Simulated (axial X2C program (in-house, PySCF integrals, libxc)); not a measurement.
**Relativistic diatomic calculation for ReGa**

System: ReGa, single determinant with M_S = 2 and |Λ| = 1.
Method: HF, spin-free X2C-1e, Re dyall-cv3z, Ga dyall-cv3z (cores contracted) (axial X2C program (in-house, PySCF integrals, libxc)).

**Output**
```
spin-free X2C-1e  HF
basis functions 293  fitting functions 1517  grid points 5803
iter        total energy     max residual
   1     -18630.571979720     8.57e-01
   2     -18630.633462680     1.75e-02
   3     -18630.639805410     2.03e-02
   4     -18630.644144784     5.37e-03
   5     -18630.648375677     4.68e-03
   6     -18630.651939697     3.83e-03
   7     -18630.657507159     3.13e-03
   8     -18630.659745151     2.37e-03
   9     -18630.660652190     1.40e-03
  10     -18630.660984528     8.12e-04
  11     -18630.661184960     3.11e-04
  12     -18630.661195320     6.93e-05
  13     -18630.661196858     1.99e-05
  14     -18630.661196919     9.48e-06
  15     -18630.661196939     5.64e-06
  16     -18630.661196945     4.22e-06
  17     -18630.661196947     2.17e-06
  18     -18630.661196948     1.45e-06
converged
one-electron -26577.89519976  Coulomb 7870.01232281  exact exchange -406.21133194  xc functional 0.00000000  nuclear repulsion 483.43301194
correlated 10  virtual 376  natural virtual 90  E(MP2) -0.172446235  MP2 remainder -0.008801584
iter   CCSD correlation   residual
   1     -0.176656854   1.46e-01
   2     -0.185932522   8.70e-02
   3     -0.191147395   5.86e-02
   4     -0.195513541   3.74e-02
   5     -0.197070209   1.66e-02
   6     -0.197422550   7.16e-03
   7     -0.197554737   3.51e-03
   8     -0.197538291   1.66e-03
   9     -0.197557706   8.34e-04
  10     -0.197551318   3.97e-04
  11     -0.197555484   1.80e-04
  12     -0.197556891   7.60e-05
  13     -0.197559501   3.72e-05
  14     -0.197560812   1.70e-05
  15     -0.197561574   8.38e-06
  16     -0.197561777   3.59e-06
  17     -0.197561759   1.65e-06
(T) -0.011540132807225536  T1 0.1224  D1 0.2665  max T2 0.109
```

**The points of the curve**

| R (Å) | E (hartree) | dipole (D; origin at the first atom, positive when the second is positive) | highest filled (eV) | lowest empty (eV) |
| --- | --- | --- | --- | --- |
| 2.392 | −18630.647736 | −1.90 | −6.29 | 0.05 |
| 2.469 | −18630.655631 | −2.02 | −6.12 | 0.08 |
| 2.545 | −18630.661197 | −2.15 | −5.97 | 0.11 |
| 2.634 | −18630.665440 | −2.31 | −5.81 | 0.15 |
| 2.723 | −18630.667877 | −2.47 | −5.66 | 0.18 |

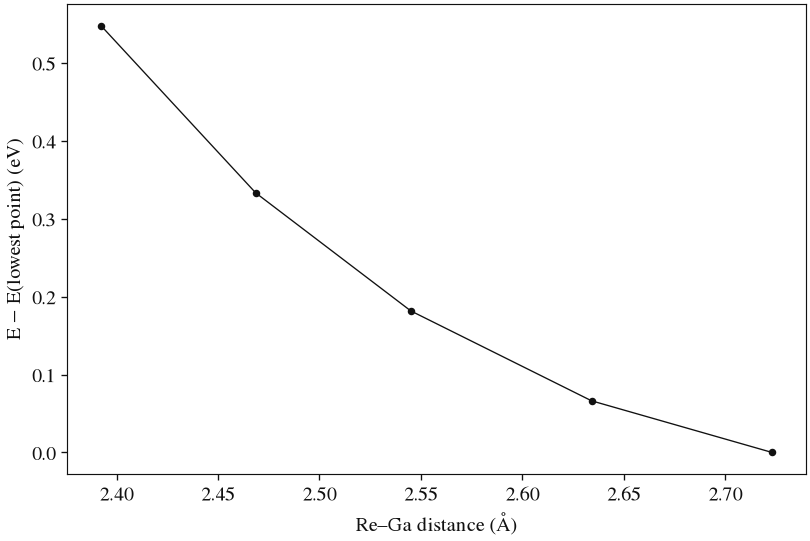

Fig. 1: Energy at 5 bond lengths, for one set of occupations held fixed; the line joins the points. The lowest point is at 2.72 Å, the end of the range, so no minimum is bracketed. The lowest point lies 0.13 eV below Re + Ga.

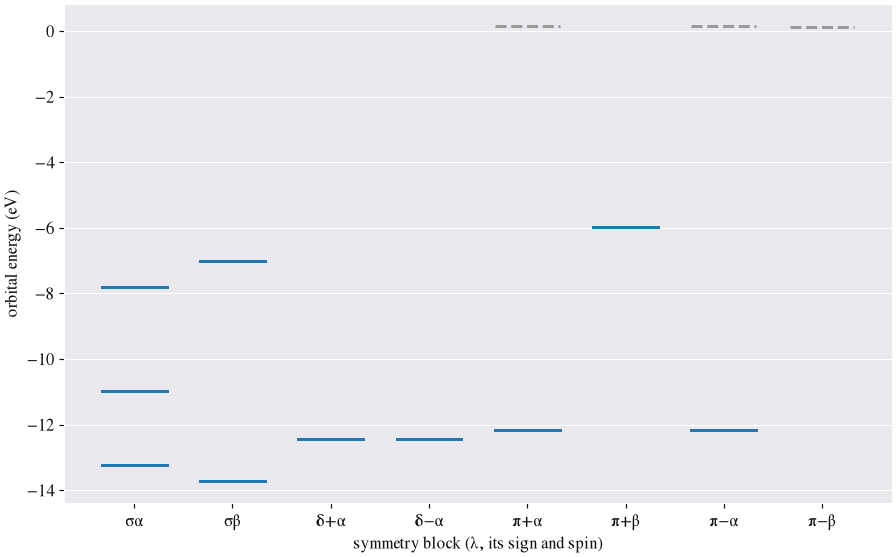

Fig. 2: Orbital energies near the frontier at 2.54 Å, filled (solid) and empty (dashed); a label such as π−α means λ = −1 and α spin. The highest filled orbital (π+β; 58 % Ga p, 23 % Re d) lies at −5.97 eV, the lowest empty one (π−β; 56 % Ga p, 32 % Re p) at 0.11 eV.

**Input file**
```
{"zs": [75, 31], "q": 0, "bas": ["dyall-cv3z", "dyall-cv3z"], "levels": ["PBE0", "HF", "r2SCAN"], "cc": true, "r0": 2.55, "thr": -1.0, "nmax": 90, "npts": 10, "nst": 2, "ntry": 6}
```

The line is the task of a batch: nuclear charges, charge, bases, the levels to run, a first guess of the distance and further settings. This report covers HF without spin-orbit coupling. The log is that of the reference distance 2.545 Å.

Launched within a batch (the task file carries these settings):
```bash
python <driver script> task.json out
```

**Key numbers**

- outcome: converged
- largest ⟨S²⟩ along the curve: 7.42
- hardware: 1 CPU thread, shared host
- wall time: 6.8 s

**Notes**

Hartree–Fock lacks correlation, so it usually binds too weakly. ⟨S²⟩ reaches 7.42 where a pure state of this multiplicity has 6.00, so the determinant is spin-contaminated. Limits: 5 of the 10 points asked for were kept.
